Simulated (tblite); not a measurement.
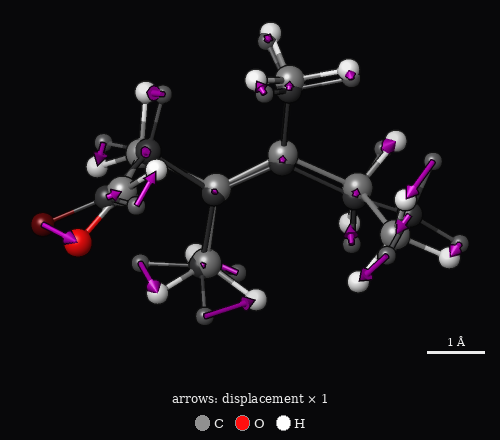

This is a relaxation of C8H14O. The starting structure is drawn faded, the final one solid; purple arrows show the displacements, at their true length. The two geometries are superimposed by the best rigid fit.

A ball-and-stick model, seen at a tilt.

These are results of tblite 0.8.0, GFN2-xTB geometry optimisation, gas phase, not measurements. 

Question: What happened in the run?

Answer: After 158 geometry steps the energy has fallen by 16.3 kcal/mol. The atom that moves furthest after the best rigid fit is an H atom (1.08 Å). Largest moves by element: H 1.08 Å, O 0.82 Å, C 0.44 Å. Some distances before and after: C–H 1.134 → 1.089 Å, C–O 1.240 → 1.200 Å, C–C 1.486 → 1.518 Å, C–C 1.503 → 1.530 Å. Bond angles that change, for instance: C–C–C 120.5° → 112.8°, H–C–H 115.7° → 108.1°, C–C–H 118.0° → 110.8°. Among other motions, groups turn about C–C by about 60°, C–C by about 20°.

The GFN2-xTB geometry optimisation behind this (23 atoms in its input) took 1.2 s (wall time) on one thread of Arm Neoverse V1, with a peak memory of 0.18 GiB. The host was shared with other jobs, which can slow a run.
